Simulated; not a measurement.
# Atoms in SnGe

SnGe (space group Pmmn, No. 59), a = 4.037 Å, b = 5.524 Å and c = 4.125 Å. Cell and atoms were relaxed with PBEsol.

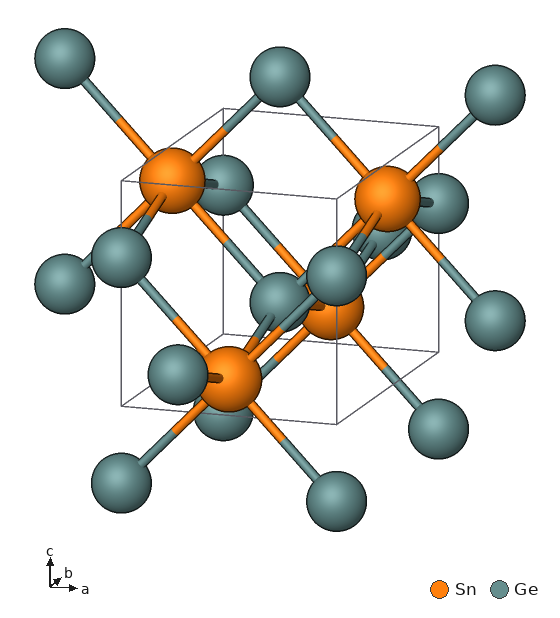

Thin lines mark the conventional cell. Atoms beyond the cell are drawn where they complete the neighbours of those inside.

Each Sn has six Ge neighbours, 2.86–2.89 Å away. Each Ge is bound to six Sn. Taken together, the bonds run through the whole crystal in three dimensions.

The conventional cell holds 2 formula units in 92.0 Å³, which makes a density of 6.91 g/cm³. This arrangement was built for the calculation; it isn't taken from a measured crystal.

The run (cell relaxation, PBEsol, SnGe, 4 atoms, k-mesh 10×10×8, cutoff 420 eV) took 84 s on 4 threads of Arm Neoverse V2, shared host.
